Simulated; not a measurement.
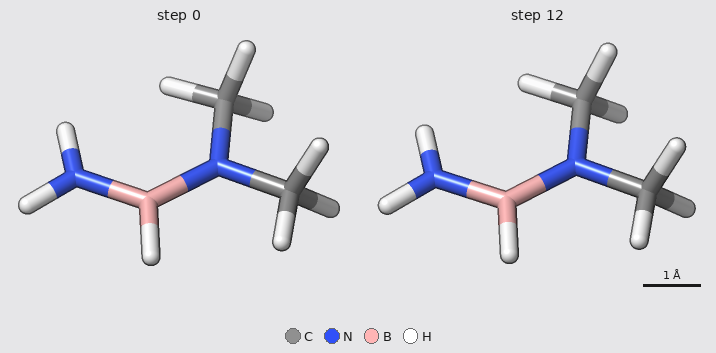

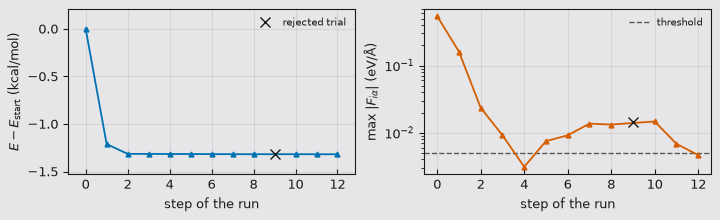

First and last geometry of a relaxation of C₂H₉BN₂, with the history of the run. The picture is a stick view, seen from a free direction.

The start comes from PBE-D4/def2-SVP.

All numbers below come from an electronic-structure code, RKS PBE0-D4/def2-TZVP.

Input file:
```yaml
crystal:
  periodic: [false, false, false]
  atoms:
    - {symbol: C, position_ang: [-0.733430, -0.273335, 1.185686]}
    - {symbol: N, position_ang: [0.213348, -0.217763, 0.094464]}
    - {symbol: C, position_ang: [1.278925, -1.191322, 0.199234]}
    - {symbol: B, position_ang: [0.114130, 0.675968, -1.014589]}
    - {symbol: N, position_ang: [-0.932769, 1.617870, -1.193567]}
    - {symbol: H, position_ang: [-1.483304, 0.537694, 1.111165]}
    - {symbol: H, position_ang: [-1.287492, -1.242359, 1.214825]}
    - {symbol: H, position_ang: [-0.226136, -0.162294, 2.173138]}
    - {symbol: H, position_ang: [1.968510, -1.090937, -0.659587]}
    - {symbol: H, position_ang: [1.869985, -1.059929, 1.137313]}
    - {symbol: H, position_ang: [0.889092, -2.237812, 0.208578]}
    - {symbol: H, position_ang: [0.989984, 0.627475, -1.863372]}
    - {symbol: H, position_ang: [-1.729459, 1.742213, -0.570458]}
    - {symbol: H, position_ang: [-0.944385, 2.245131, -1.993930]}
basis:
  gaussian: {orbitals: def2-TZVP}
hamiltonian: {xc: pbe0, dispersion: d4}
relax: {f_tol: 0.005, max_steps: 150}
```

> Read the history and describe the run.

It converged. The energy falls by 1.32 kcal/mol in 11 accepted moves (12 points after the start). The largest force component goes from 0.54 to 0.0046 eV/Å. The line search rejected the trial step at point 9 of the run, counted from 0. The forces were under the threshold at step 4 (counted from 0), but the run went on from there. H6 moves most after the best rigid fit: 0.093 Å. Largest moves by element: H 0.093 Å, N 0.030 Å, C 0.015 Å, B 0.012 Å. Near-neighbour distances that change, for instance: B4–H12 1.221 → 1.200 Å, C1–H7 1.117 → 1.098 Å, C1–H6 1.107 → 1.090 Å, N2–B4 1.428 → 1.411 Å. The run took roughly 2.5 core-minutes on a shared host.
